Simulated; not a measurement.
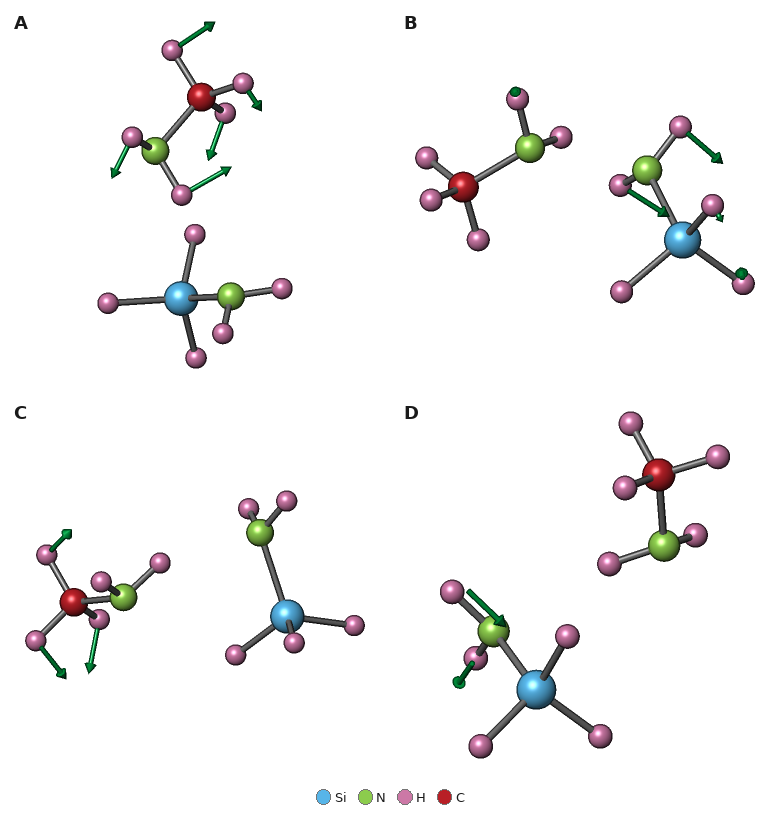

4 normal modes of one molecule or complex, as arrows. Harmonic vibrations computed with RKS PBE0-D4/def2-TZVP at a stationary point of the same level.

> Match the panels to the wavenumbers 507 cm⁻¹, 996 cm⁻¹, 1490 cm⁻¹, 3668 cm⁻¹.

A: 996 cm⁻¹, angle bending
B: 507 cm⁻¹, H–N–Si bending
C: 1490 cm⁻¹, H–C–H bending
D: 3668 cm⁻¹, out-of-phase stretching of 2 N–H bonds

Time and hardware: the PBE0-D4/def2-TZVP vibrational analysis behind this (14 atoms in its input) took 90 s of wall time on 8 threads of Arm Neoverse V1. The host was shared, and the program was a development build.
